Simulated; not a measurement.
# NbSnS4: one candidate of a structure search, part 2 of 3

Aim: relax a trial structure of NbSnS4 and see where it ends, then test the end with a random kick.

DFT PBE, scalar-relativistic, plane waves, PAW. Earlier steps stand in the parts before.

## Step 4: Relaxation on the finer mesh

The end of the coarse run is made exact in the group found at a tolerance of 0.06 Å and reduced to its primitive cell. The moments had died out, so spin is switched off.

input.yaml

```yaml
crystal:
  lattice:
    - [6.410603989, 0.0, 0.0]
    - [0.0, 6.410603989, 0.0]
    - [0.0, 0.0, 3.8015981381]
  atoms:
    - { symbol: Nb, position: [0.0, 0.0, 0.5] }
    - { symbol: Sn, position: [0.5, 0.5, 0.0] }
    - { symbol: S, position: [0.7408738129, 0.7408738129, 0.5] }
    - { symbol: S, position: [0.2591261871, 0.2591261871, 0.5] }
    - { symbol: S, position: [0.2591261871, 0.7408738129, 0.5] }
    - { symbol: S, position: [0.7408738129, 0.2591261871, 0.5] }
basis:
  ecutwfc: 420
kpoints:
  mp_grid: { grid: [6, 6, 10] }
hamiltonian:
  xc: pbe
scf:
  occupations: { method: gaussian, width: 0.1 }
output:
  forces: true
  stress: true
  eigenvalues: true
  write_density: true
  write_potential: true
  elf: true
  volumetric_format: npy
relax:
  adjacent_minimum: "off"
  f_tol: 0.01
  max_steps: 80
  cell: { stress_tol: 0.05 }
```

Started as:

```console
$ dft run input.yaml --threads 1 --pin off --max-ram 2560MiB --backend cpu --events-out ev --progress --plain --runs-dir out
```

The program printed:

```text
Warning: RAYON_NUM_THREADS=1 ignored (pool sized by the plan → 1); use --threads N
Engine: dft, x86_64-unknown-linux-gnu
Pseudopotentials: kind: paw
Pseudopotential: Nb, paw, valence charge 13, recommended cutoff 420 eV (normal), Nb.paw
Pseudopotential: Sn, paw, valence charge 14, recommended cutoff 420 eV (normal), Sn.paw
Pseudopotential: S, paw, valence charge 6, recommended cutoff 420 eV (normal), S.paw
Functional definition: PBE
  parameter kappa = 0.804
  parameter beta = 0.06672455060314922
  exchange = pbe_x(kappa = kappa, mu = beta*pi^2/3)
  correlation = pbe_c(beta = beta)
Crystal: 6 atoms, lattice volume = 156.230 Å³
Basis set: ecut = 420 eV, 3065 PW (Γ), exchange–correlation on 90×90×54 points (8 copies of the dense FFT grid, shifted against one another)
Bands: 32, of which v1, the nominal top of the filled ones, is band 26 counted from 1 (25 counted from 0)
Symmetry: 16 space group operations
Space group: P4/mmm (ITA 123), of the structure as read, at distance tolerance 5.4e-5 Å
k-points: 60 of 360
Non-local potential: Nb, projectors of the file, l = 0: 3, l = 1: 2, l = 2: 2, l = 3: 1
Non-local potential: Sn, projectors of the file, l = 0: 2, l = 1: 2, l = 2: 2, l = 3: 2
Non-local potential: S, projectors of the file, l = 0: 2, l = 1: 2, l = 2: 2
PAW form: soft (Blöchl's): semilocal exchange-correlation on the pseudo side does not see the compensation charge
PAW one-centre angular grid: Nb, 590 points (default); XC on 64 Gauss nodes
PAW one-centre angular grid: Sn, 590 points (default); XC on 64 Gauss nodes
PAW one-centre angular grid: S, 110 points (default); XC on 64 Gauss nodes
Initial density: superposition of atomic densities (neutral atoms: chi_scale 0, normalization atom), corrected by the library's trained network
Initial wavefunctions: pseudopotential atomic-orbital guess
Functional: x = pbe(κ = 0.804, μ = 0.2195149727645171), c = pbe(β = 0.06672455060314922)
SCF iter   1: F=—  HF=-14184.786029 eV  |F-HF|=—  |Δ(HF+E_count)|=         —  Δρ=8.93e-3  dr2=4.53e-1  ethr=1.77e-3  ⟨swp⟩=6.0  Hψ=8088  notcnv=0
preconditioner: auto → LDOS  [metal: Δε(μ)=0.026 eV  Ē_g=6.916 eV  σ=0.100 eV  W_gap=0.14  n_scr=38 (ndim 8)  ℏωp=17.1 eV  f_vac=0.072  D(μ)=3.82/eV (n_scr^D=22)  β→1.0]
SCF iter   2: F=—  HF=-14184.754715 eV  |F-HF|=—  |Δ(HF+E_count)|=   3.13e-2  Δρ=4.44e-3  dr2=1.28e-1  ethr=8.87e-4  ⟨swp⟩=2.0  Hψ=2588  notcnv=0  defer=58
SCF iter   3: F=—  HF=-14184.746342 eV  |F-HF|=—  |Δ(HF+E_count)|=   8.37e-3  Δρ=2.01e-3  dr2=2.74e-2  ethr=2.50e-4  ⟨swp⟩=2.0  Hψ=2744  notcnv=0  defer=59
SCF iter   4: F=—  HF=-14184.744240 eV  |F-HF|=—  |Δ(HF+E_count)|=   2.10e-3  Δρ=4.91e-4  dr2=1.48e-3  ethr=5.38e-5  ⟨swp⟩=1.1  Hψ=1855  notcnv=0  defer=59
SCF iter   5: F=—  HF=-14184.744208 eV  |F-HF|=—  |Δ(HF+E_count)|=   3.20e-5  Δρ=7.66e-5  dr2=2.41e-5  ethr=2.90e-6  ⟨swp⟩=1.5  Hψ=1905  notcnv=0  defer=59
SCF iter   6: F=—  HF=-14184.743834 eV  |F-HF|=—  |Δ(HF+E_count)|=   3.73e-4  Δρ=2.01e-5  dr2=8.61e-7  ethr=4.73e-8  ⟨swp⟩=2.0  Hψ=2673  notcnv=0  defer=6
SCF iter   7: F=—  HF=-14184.743835 eV  |F-HF|=—  |Δ(HF+E_count)|=   9.71e-8  Δρ=7.52e-6  dr2=1.31e-7  ethr=1.96e-10  ⟨swp⟩=14.5  Hψ=15504  notcnv=0
SCF iter   8: F=-14184.743835 eV  HF=-14184.743835 eV  |F-HF|=1.70e-9  |Δ(HF+E_count)|=   1.68e-8  Δρ=1.74e-6  dr2=5.11e-9  ethr=1.96e-10  ⟨swp⟩=8.2  Hψ=11711  notcnv=0
SCF 1 converged in 8 iterations: F = -14184.743835 eV  dr2 = 5.11e-9
relax step   1: F+E_penalty+E_count = -14184.74383458 eV  Δ(F+E_penalty+E_count) = +0.000e0 eV  max|allowed force component| = 7.774e-3 eV/Å  Δτ_max = 0.0000 Å  P = +0.241 GPa  Ω = 156.230 Å³  (8 SCF iters, dr2 threshold 1.00e-7 eV, accepted)
Crystal: 6 atoms, lattice volume = 157.531 Å³
Basis set: ecut = 420 eV, 3081 PW (Γ), exchange–correlation on 90×90×54 points (8 copies of the dense FFT grid, shifted against one another)
Initial density: handed on by an earlier stage of this run
Initial wavefunctions: those handed on with the density
iter 1 solved again at ethr=3.25e-6 eV; its pass at ethr=3.10e-3 eV (dr2=1.66e-3 eV) is discarded
SCF iter   1: F=—  HF=-14184.744779 eV  |F-HF|=—  |Δ(HF+E_count)|=         —  Δρ=6.38e-4  dr2=1.45e-3  ethr=3.25e-6  ⟨swp⟩=2.0  Hψ=9816  notcnv=0
preconditioner: auto → LDOS  [metal: Δε(μ)=0.031 eV  Ē_g=6.931 eV  σ=0.100 eV  W_gap=0.17  n_scr=38 (ndim 8)  ℏωp=17.0 eV  f_vac=0.069  D(μ)=4.19/eV (n_scr^D=38)  β→1.0]
SCF iter   2: F=—  HF=-14184.744737 eV  |F-HF|=—  |Δ(HF+E_count)|=   4.11e-5  Δρ=3.91e-4  dr2=8.62e-4  ethr=2.85e-6  ⟨swp⟩=2.0  Hψ=2551  notcnv=0
SCF iter   3: F=—  HF=-14184.744669 eV  |F-HF|=—  |Δ(HF+E_count)|=   6.80e-5  Δρ=2.06e-4  dr2=2.98e-4  ethr=1.69e-6  ⟨swp⟩=2.0  Hψ=2575  notcnv=0
SCF iter   4: F=—  HF=-14184.744649 eV  |F-HF|=—  |Δ(HF+E_count)|=   2.05e-5  Δρ=8.10e-5  dr2=4.78e-5  ethr=5.84e-7  ⟨swp⟩=1.0  Hψ=1920  notcnv=0
SCF iter   5: F=—  HF=-14184.744196 eV  |F-HF|=—  |Δ(HF+E_count)|=   4.53e-4  Δρ=2.46e-5  dr2=3.25e-6  ethr=9.37e-8  ⟨swp⟩=1.0  Hψ=1922  notcnv=0
SCF iter   6: F=-14184.744196 eV  HF=-14184.744196 eV  |F-HF|=2.12e-8  |Δ(HF+E_count)|=   2.06e-7  Δρ=4.65e-6  dr2=5.71e-8  ethr=4.09e-10  ⟨swp⟩=8.8  Hψ=13955  notcnv=0
SCF 2 converged in 6 iterations: F = -14184.744196 eV  dr2 = 5.71e-8
relax step   2: F+E_penalty+E_count = -14184.74419577 eV  Δ(F+E_penalty+E_count) = -3.612e-4 eV  max|allowed force component| = 8.613e-3 eV/Å  Δτ_max = 0.0070 Å  P = -0.118 GPa  Ω = 157.531 Å³  energy of the carried Pulay correction = -1.289e-4 eV  (6 SCF iters, dr2 threshold 2.08e-7 eV, accepted)
Crystal: 6 atoms, lattice volume = 157.113 Å³
iter 1 solved again at ethr=2.65e-7 eV; its pass at ethr=3.10e-3 eV (dr2=1.35e-4 eV) is discarded
SCF iter   1: F=—  HF=-14184.744963 eV  |F-HF|=—  |Δ(HF+E_count)|=         —  Δρ=2.15e-4  dr2=1.10e-4  ethr=2.65e-7  ⟨swp⟩=2.3  Hψ=9643  notcnv=0
preconditioner: auto → LDOS  [metal: Δε(μ)=0.028 eV  Ē_g=6.941 eV  σ=0.100 eV  W_gap=0.15  n_scr=38 (ndim 8)  ℏωp=17.0 eV  f_vac=0.067  D(μ)=4.23/eV (n_scr^D=38)  β→1.0]
SCF iter   2: F=—  HF=-14184.744959 eV  |F-HF|=—  |Δ(HF+E_count)|=   4.12e-6  Δρ=9.74e-5  dr2=4.34e-5  ethr=2.16e-7  ⟨swp⟩=2.0  Hψ=2657  notcnv=0
SCF iter   3: F=—  HF=-14184.744529 eV  |F-HF|=—  |Δ(HF+E_count)|=   4.30e-4  Δρ=6.64e-5  dr2=3.23e-5  ethr=8.51e-8  ⟨swp⟩=2.0  Hψ=2673  notcnv=0
SCF iter   4: F=—  HF=-14184.744527 eV  |F-HF|=—  |Δ(HF+E_count)|=   2.11e-6  Δρ=3.29e-5  dr2=7.67e-6  ethr=6.34e-8  ⟨swp⟩=1.0  Hψ=1920  notcnv=0
SCF iter   5: F=—  HF=-14184.744526 eV  |F-HF|=—  |Δ(HF+E_count)|=   7.81e-7  Δρ=9.76e-6  dr2=5.93e-7  ethr=1.50e-8  ⟨swp⟩=1.1  Hψ=1924  notcnv=0
SCF iter   6: F=-14184.744526 eV  HF=-14184.744526 eV  |F-HF|=4.87e-9  |Δ(HF+E_count)|=   4.14e-8  Δρ=1.88e-6  dr2=1.09e-8  ethr=1.16e-10  ⟨swp⟩=7.7  Hψ=12515  notcnv=0
SCF 3 converged in 6 iterations: F = -14184.744526 eV  dr2 = 1.09e-8
relax step   3: F+E_penalty+E_count = -14184.74452642 eV  Δ(F+E_penalty+E_count) = -3.307e-4 eV  max|allowed force component| = 1.171e-4 eV/Å  Δτ_max = 0.0030 Å  P = -0.001 GPa  Ω = 157.113 Å³  energy of the carried Pulay correction = -8.761e-5 eV  (6 SCF iters, dr2 threshold 5.91e-8 eV, accepted)
Initial wavefunctions: pseudopotential atomic-orbital guess (no wavefunctions were taken with the density)
iter 1 solved again at ethr=1.97e-7 eV; its pass at ethr=3.10e-3 eV (dr2=1.00e-4 eV) is discarded
SCF iter   1: F=—  HF=-14184.745033 eV  |F-HF|=—  |Δ(HF+E_count)|=         —  Δρ=8.23e-6  dr2=3.41e-8  ethr=1.97e-7  ⟨swp⟩=4.0  Hψ=13654  notcnv=0
eigensolver tolerance schedule: the retry pair's looser diagonalisation over-reported the residual by 2947.41 of it (diagonalisation noise at 0.23 of the residual, at the tolerance the schedule requests for it); recorded, not acted on — ethr = c·dr2/N_el stays at c = 1.0e-1
preconditioner: auto → LDOS  [metal: Δε(μ)=0.029 eV  Ē_g=6.942 eV  σ=0.100 eV  W_gap=0.16  n_scr=38 (ndim 8)  ℏωp=17.0 eV  f_vac=0.068  D(μ)=4.23/eV (n_scr^D=38)  β→1.0]
SCF iter   2: F=—  HF=-14184.744614 eV  |F-HF|=—  |Δ(HF+E_count)|=   4.19e-4  Δρ=3.17e-6  dr2=4.25e-8  ethr=6.68e-11  ⟨swp⟩=3.0  Hψ=4306  notcnv=0
SCF iter   3: F=—  HF=-14184.744614 eV  |F-HF|=—  |Δ(HF+E_count)|=   2.86e-9  Δρ=1.11e-6  dr2=6.22e-9  ethr=6.68e-11  ⟨swp⟩=2.0  Hψ=2431  notcnv=0
SCF iter   4: F=—  HF=-14184.744614 eV  |F-HF|=—  |Δ(HF+E_count)|=  3.42e-10  Δρ=2.31e-7  dr2=7.17e-11  ethr=1.22e-11  ⟨swp⟩=2.0  Hψ=2311  notcnv=0
SCF iter   5: F=-14184.744614 eV  HF=-14184.744614 eV  |F-HF|=5.46e-12  |Δ(HF+E_count)|=  5.64e-11  Δρ=9.15e-8  dr2=1.36e-11  ethr=1.00e-12  ⟨swp⟩=7.7  Hψ=10068  notcnv=0
SCF 4 converged in 5 iterations: F = -14184.744614 eV  dr2 = 1.36e-11
relax step   4: F+E_penalty+E_count = -14184.74461375 eV  Δ(F+E_penalty+E_count) = -8.733e-5 eV  max|allowed force component| = 1.443e-4 eV/Å  Δτ_max = 0.0000 Å  P = -0.001 GPa  Ω = 157.113 Å³  stress off target by 3.02e-3 GPa  SCF on the basis re-selected at this cell (its energy is not comparable with the rows above)  (5 SCF iters)
basis re-selected at this cell: Δ(F+E_penalty+E_count) = -8.733e-5 eV, ΔP = -0.000 GPa vs the last step (what re-selecting the basis moved, of the pressure what is left beyond the Pulay correction that the steps carried, after the strain that the cell walked since its last selection, with what the two solves' SCF thresholds leave and, on support functions, any second-order correction that the steps lacked; it is no measure of the basis error at this ecutwfc). This SCF's stress stands 3.02e-3 GPa from its target on what of the cell is left free (relax.cell.stress_tol is 5.00e-2 GPa) and its largest allowed force component is 1.44e-4 eV/Å (relax.f_tol is 1.00e-2 eV/Å): within both
SCF converged after 5 iterations
Free energy (F): -14184.744614 eV
Harris-Foulkes:  -14184.744614 eV  (|F-HF|=5.46e-12)
Internal energy: -14184.723470 eV  (E = F + TS)
E sigma→0 (E₀):  -14184.734042 eV
Entropy (-TS):   -0.021144 eV (-3.524 meV/atom)
Fermi energy:    5.572971 eV
--- Per-component energies (eV) ---
  E_band       = -391.616447
  E_kinetic    = 997.684509
  E_local      = -3162.466375  (includes V_loc(G=0)·N_el)
  E_nonlocal   = 200.863832
  E_hartree    = 1350.281458
  E_xc         = -941.946579
  E_vxc        = -651.935485  (∫ρ·V_xc dr)
  E_paw        = -9606.936039  (= ΣΔE_a)
  E_vpaw       = -476.325688  (= ΣTr[D̂ρ^β])
  E_aug_tail   = 0.000012  (compensation charges beyond the density's cutoff)
  E_ewald      = -3022.204289
  E_smearing   = -0.021144  (= −TS)
  E_closure    = 0.000000  (closes the sum)
  Σ components = -14184.744614   (vs F -14184.744614, Δ=0.00e0)
--- Forces (eV/Å), atoms counted from 1 ---
  atom   1  Nb     0.00000000     0.00000000     0.00000000
  atom   2  Sn     0.00000000    -0.00000000     0.00000000
  atom   3  S     -0.00014429    -0.00014429    -0.00000000
  atom   4  S      0.00014429     0.00014429     0.00000000
  atom   5  S      0.00014429    -0.00014429     0.00000000
  atom   6  S     -0.00014429     0.00014429    -0.00000000
  max |Σ_I F_I| component: 2.43e-17 eV/Å
--- Stress (GPa, compression-positive) ---
       -0.003024      -0.000000       0.000000
       -0.000000      -0.003024      -0.000000
        0.000000      -0.000000       0.001991
  P = ⅓ Tr σ = -0.0014 GPa (-0.014 kbar)
--- Band table (eV; the first three rows and the last of 60) ---
  k-point 0: bands = ["-49.8523", "-25.9524", "-25.9524", "-25.8995", "-15.7361", "-15.7072", "-15.7031", "-15.7031", "-15.6984", "-7.7189", "-6.2915", "-6.2915", "-5.9050", "-1.8093", "1.3062", "2.0385", "2.0385", "2.7571", "3.4170", "3.9089", "3.9089", "3.9891", "4.6359", "5.2561", "5.4328", "5.4328", "6.5342", "6.6446", "7.4044", "7.4044", "9.1943", "9.1943"]
  k-point 1: bands = ["-49.8521", "-25.9520", "-25.9520", "-25.9038", "-15.7314", "-15.7067", "-15.7055", "-15.7055", "-15.6982", "-7.6768", "-6.2598", "-6.2598", "-5.8889", "-1.7680", "1.3359", "2.0834", "2.0834", "2.5875", "2.7647", "3.6706", "3.6706", "4.4581", "4.9562", "5.0967", "5.4590", "5.4590", "6.5462", "6.6594", "7.1714", "7.1714", "9.1749", "9.5605"]
  k-point 2: bands = ["-49.8515", "-25.9510", "-25.9510", "-25.9149", "-15.7192", "-15.7117", "-15.7117", "-15.7053", "-15.6978", "-7.5616", "-6.1743", "-6.1743", "-5.8460", "-1.6567", "1.4160", "1.5641", "2.1997", "2.1997", "2.7854", "3.1349", "3.1349", "4.5265", "4.7119", "5.5209", "5.5209", "5.8169", "6.5780", "6.7000", "6.7260", "6.7260", "8.4872", "10.1637"]
  k-point 59: bands = ["-49.8501", "-25.9484", "-25.9484", "-25.9440", "-15.7281", "-15.7281", "-15.7018", "-15.6965", "-15.6872", "-6.7988", "-6.2323", "-6.0045", "-6.0045", "-1.2572", "0.2502", "1.7291", "1.7291", "2.8721", "2.9339", "3.0180", "3.5177", "3.5177", "4.0027", "4.2992", "4.2992", "5.5614", "5.8379", "5.8379", "7.2368", "7.9970", "8.5665", "9.7325"]
--- Relaxed structure (3 steps of the walk, 3 accepted, 1 SCFs on fresh bases) ---
  F+E_penalty+E_count = -14184.74461375 eV   max|allowed force component| = 1.443e-4 eV/Å   (the final SCF, on the basis selected at the relaxed cell)
  cell:  # Å, volume = 157.1134 Å³
    - [6.424384132135876, -8.059113598654671e-35, 2.2923700902839956e-34]
    - [-8.059113598654671e-35, 6.424384132135876, -2.8654626128549942e-34]
    - [2.718829577373155e-34, -1.699268485858222e-34, 3.806714538189261]
  atoms:
    - { symbol: Nb, position: [6.765054739590192e-20, -2.2550182465300584e-20, 0.49999999999999994] }
    - { symbol: Sn, position: [0.5, 0.5, 1.230245812570046e-35] }
    - { symbol: S, position: [0.741315152107616, 0.741315152107616, 0.49999999999999994] }
    - { symbol: S, position: [0.25868484789238405, 0.25868484789238405, 0.49999999999999994] }
    - { symbol: S, position: [0.25868484789238405, 0.741315152107616, 0.49999999999999994] }
    - { symbol: S, position: [0.741315152107616, 0.25868484789238405, 0.49999999999999994] }
```

It took 75 s on 1 thread of AMD EPYC 7R43 (Zen 3), shared host; peak memory 0.63 GiB.

The steps of the relaxation:

```
step  E - E(step 1) (eV/cell)  largest force component (eV/Å)  pressure (GPa)  volume (Å³)
   1                   0.0000                          0.0078            0.24       156.23
   2                  -0.0004                          0.0086           -0.12       157.53
   3                  -0.0007                          0.0001            0.00       157.11
   4                  -0.0008                          0.0001            0.00       157.11
```

Step 1 is the start. Step 4 repeats the geometry before it on a plane-wave basis chosen anew for that cell, so its energy need not be comparable with the rows above.

|  | before | after | change |
| --- | --- | --- | --- |
| a (Å) | 6.411 | 6.424 | +0.2 % |
| b (Å) | 6.411 | 6.424 | +0.2 % |
| c (Å) | 3.802 | 3.807 | +0.1 % |
| volume (Å³/atom) | 26.04 | 26.19 | +0.6 % |
| shortest distance (Å) | 2.349 | 2.350 | 0.0 % |
| space group (0.01 Å) | P4/mmm | P4/mmm | same |

Forces and stress were held to the start's 16 operations: a distortion of lower symmetry was not tested.

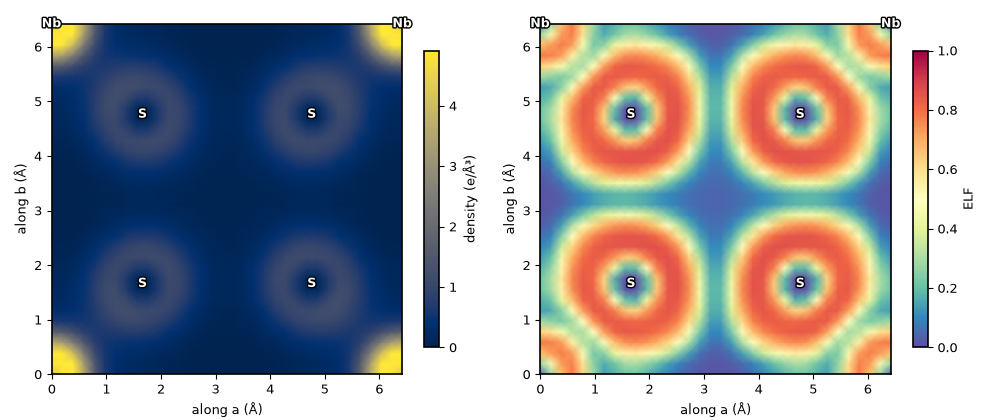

Density (left) and ELF (right) in a lattice plane of the grid's cell (edges 6.42 and 6.42 Å, at 0.500 of the third edge), which holds Nb and S. Only atoms in the plane are labelled. Both are smooth fields of the valence electrons: close to the nuclei they are not physical.

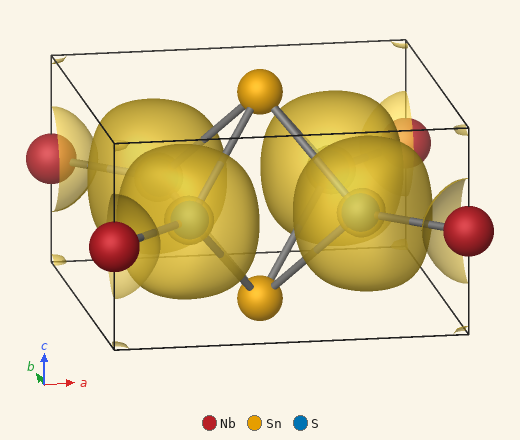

Surface of ELF = 0.52, drawn in one cell.

Outside the cores ELF peaks at 0.88 in the shell around S, 0.8 Å from S; 0.58 between the atoms, 1.9 Å from Nb.

## Step 5: Variant: hubbard.sites [{species: Nb, l: d, u_eff: 4.0}], hubbard.double_counting amf, occupations.method methfessel_paxton, occupations.width 0.01, mixing.algorithm broyden, mixing.beta 0.05

input.yaml

```yaml
crystal:
  lattice:
    - [6.4243841321, 0.0, 0.0]
    - [0.0, 6.4243841321, 0.0]
    - [0.0, 0.0, 3.8067145382]
  atoms:
    - { symbol: Nb, position: [0.0, 0.0, 0.5] }
    - { symbol: Sn, position: [0.5, 0.5, 0.0] }
    - { symbol: S, position: [0.7413151521, 0.7413151521, 0.5] }
    - { symbol: S, position: [0.2586848479, 0.2586848479, 0.5] }
    - { symbol: S, position: [0.2586848479, 0.7413151521, 0.5] }
    - { symbol: S, position: [0.7413151521, 0.2586848479, 0.5] }
basis:
  ecutwfc: 420
kpoints:
  mp_grid: { grid: [6, 6, 10] }
hamiltonian:
  xc: pbe
  hubbard: { sites: [{ species: Nb, l: d, u_eff: 4.0 }], double_counting: amf }
scf:
  occupations: { method: methfessel_paxton, width: 0.01 }
  mixing: { algorithm: broyden, beta: 0.05 }
output:
  forces: true
  eigenvalues: true
  stress: true
```

Started as:

```console
$ dft run input.yaml --threads 1 --pin off --max-ram 2560MiB --backend cpu --events-out ev --progress --plain --runs-dir out
```

The program printed, shortened:

```text
Warning: RAYON_NUM_THREADS=1 ignored (pool sized by the plan → 1); use --threads N
Nb: projections on atomic orbitals take those of the free atom [Ar 3d10] 4s2 4p6 4d4 5s1, of charge +0.00 (hamiltonian.pseudopotentials.projection_atoms); the dataset's partial waves leave at most 4.9e-6 of an orbital's norm unspanned inside its sphere
[...]
  atom   3  S     -0.13990594    -0.13990594     0.00000000
  atom   4  S      0.13990594     0.13990594    -0.00000000
  atom   5  S      0.13990594    -0.13990594     0.00000000
  atom   6  S     -0.13990594     0.13990594    -0.00000000
[...]
--- Stress (GPa, compression-positive) ---
        0.301747       0.000000       0.000000
        0.000000       0.301747       0.000000
        0.000000       0.000000      -0.166965
  P = ⅓ Tr σ = 0.1455 GPa (1.455 kbar)
--- Band table (eV; the first three rows and the last of 60) ---
[...]
Occupation matrices written to <dir>
```

Run time: 56 s. Hardware: 1 thread of AMD EPYC 7R43 (Zen 3), shared host; peak memory 0.77 GiB.

```csv
run,ending,energy change,pressure (GPa),gap (eV),force (eV/Å),cycles,time
step 4,converged,0,0.0,0.00,0.00,-,75 s
variant,converged,-24.1 meV/atom (σ→0) (U changed: no physical gain or loss),0.1,0.00,0.20,38,56 s
```

Changing the Hubbard U, smearing and mixing moves the energy by -24.1 meV/atom (σ→0 values), and the largest force goes from 0.00 to 0.20 eV/Å. The U term adds an energy of its own, so the shift says nothing about which run is better.

## Step 6: Reference for the kick test

input.yaml

```yaml
crystal:
  lattice:
    - [0.0, 0.0, -3.8067145382]
    - [0.0, -6.4243841321, 0.0]
    - [-12.8487682643, 0.0, 0.0]
  atoms:
    - { symbol: Nb, position: [0.5, 0.0, 1.0] }
    - { symbol: Nb, position: [0.5, 0.0, 0.5] }
    - { symbol: Sn, position: [1.0, 0.5, 0.75] }
    - { symbol: Sn, position: [1.0, 0.5, 0.25] }
    - { symbol: S, position: [0.5, 0.2586848479, 0.6293424239] }
    - { symbol: S, position: [0.5, 0.2586848479, 0.1293424239] }
    - { symbol: S, position: [0.5, 0.7413151521, 0.8706575761] }
    - { symbol: S, position: [0.5, 0.7413151521, 0.3706575761] }
    - { symbol: S, position: [0.5, 0.2586848479, 0.8706575761] }
    - { symbol: S, position: [0.5, 0.2586848479, 0.3706575761] }
    - { symbol: S, position: [0.5, 0.7413151521, 0.6293424239] }
    - { symbol: S, position: [0.5, 0.7413151521, 0.1293424239] }
basis:
  ecutwfc: 420
kpoints:
  mp_grid: { grid: [6, 4, 2] }
hamiltonian:
  xc: pbe
scf:
  occupations: { method: gaussian, width: 0.2 }
  lower_state_search: "off"
output:
  forces: true
  stress: true
  eigenvalues: true
```

Started as:

```console
$ dft run input.yaml --threads 1 --pin off --max-ram 2560MiB --backend cpu --events-out ev --progress --plain --runs-dir out
```

The program printed, shortened:

```text
Warning: RAYON_NUM_THREADS=1 ignored (pool sized by the plan → 1); use --threads N
[...]
Pseudopotentials: kind: paw
Pseudopotential: Nb, paw, valence charge 13, recommended cutoff 420 eV (normal), Nb.paw
Pseudopotential: Sn, paw, valence charge 14, recommended cutoff 420 eV (normal), Sn.paw
Pseudopotential: S, paw, valence charge 6, recommended cutoff 420 eV (normal), S.paw
Functional definition: PBE
[...]
Crystal: 12 atoms, lattice volume = 314.227 Å³
[...]
  atom   5  S     -0.03930149    -0.03930119     0.00000000
  atom   6  S     -0.03930149    -0.03930119     0.00000000
  atom   7  S      0.03930149     0.03930119    -0.00000000
  atom   8  S      0.03930149     0.03930119    -0.00000000
[...]
--- Stress (GPa, compression-positive) ---
        0.004811      -0.000000      -0.000000
       -0.000000       0.004809       0.000000
       -0.000000       0.000000      -0.041796
  P = ⅓ Tr σ = -0.0107 GPa (-0.107 kbar)
--- Band table (eV; the first three rows and the last of 24) ---
[...]
```

Run time: 21 s. Hardware: 1 thread of AMD EPYC 7R43 (Zen 3), shared host; peak memory 0.78 GiB.

The cell holds 12 atoms, 2 times the relaxed one.

(Part 2 of 3 ends here.)
